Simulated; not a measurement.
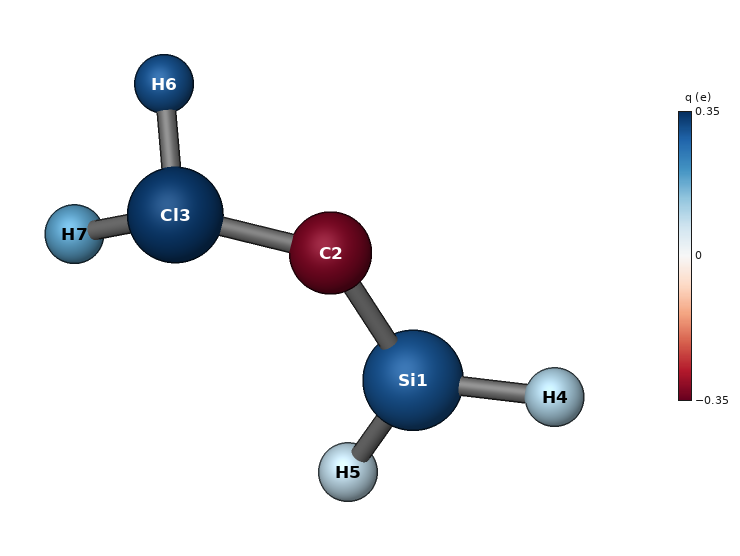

Atoms are coloured by their Mulliken charges. State: charge +1, singlet. The computed structure is the end point of a PBE0-D4/def2-TZVP optimisation. No frequency run is at hand to confirm it as a minimum. Method: RKS PBE0-D4/def2-TZVP.

Give the Mulliken charges atom by atom.

```json
{"atom": "Si1", "value (e)": "0.31"}
{"atom": "C2", "value (e)": "−0.33"}
{"atom": "Cl3", "value (e)": "0.34"}
{"atom": "H4", "value (e)": "0.11"}
{"atom": "H5", "value (e)": "0.09"}
{"atom": "H6", "value (e)": "0.30"}
{"atom": "H7", "value (e)": "0.19"}
```

Mulliken values depend strongly on the basis set and can even reverse the polarity of a bond.

Cost: the PBE0-D4/def2-TZVP run behind this (7 atoms in its input) took 32 s on 2 threads of Arm Neoverse V1. The host was shared, so the time is rough. The program was a development build.
